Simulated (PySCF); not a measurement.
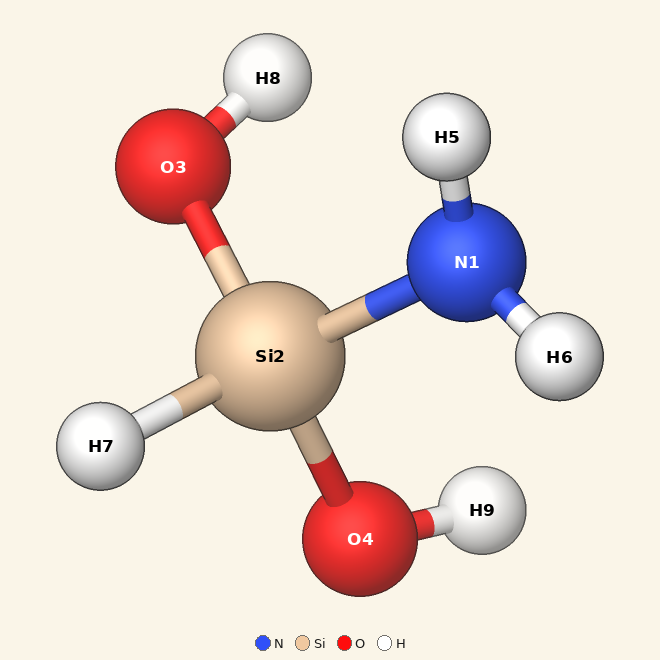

The geometry was computed by an optimisation with PBE0-D3(BJ)/def2-SVP. No frequency run is at hand to confirm it as a minimum. Properties computed with B3LYP/def2-TZVP indirect spin-spin coupling, non-relativistic, gas phase (PySCF 2.14.0). Isotopes: 1H, 15N, 17O, 29Si.

Give the spin–spin coupling constants of these pairs, with the number of bonds between them: Si2/H7, Si2/O3, O3/H8, O4/H9, N1/H7, Si2/H8, Si2/H5, Si2/H6, O3/O4, O4/H7, O4/H5, H5/H7.

| pair | bonds apart | J (Hz) |
| --- | --- | --- |
| Si2, H7 | 1 | −250.6 |
| Si2, O3 | 1 | −29.4 |
| O3, H8 | 1 | −75.8 |
| O4, H9 | 1 | −76.1 |
| N1, H7 | 2 | −5.4 |
| Si2, H8 | 2 | 5.0 |
| Si2, H5 | 2 | −1.9 |
| Si2, H6 | 2 | −1.9 |
| O3, O4 | 2 | −0.9 |
| O4, H7 | 2 | −27.3 |
| O4, H5 | 3 | −1.1 |
| H5, H7 | 3 | −1.7 |

Timing: the B3LYP/def2-TZVP indirect spin-spin coupling run behind this (9 atoms in its input) took 22 s of wall time on one thread of Arm Neoverse V2, with a peak memory of 0.67 GiB. The host was shared with other jobs, which can slow a run.
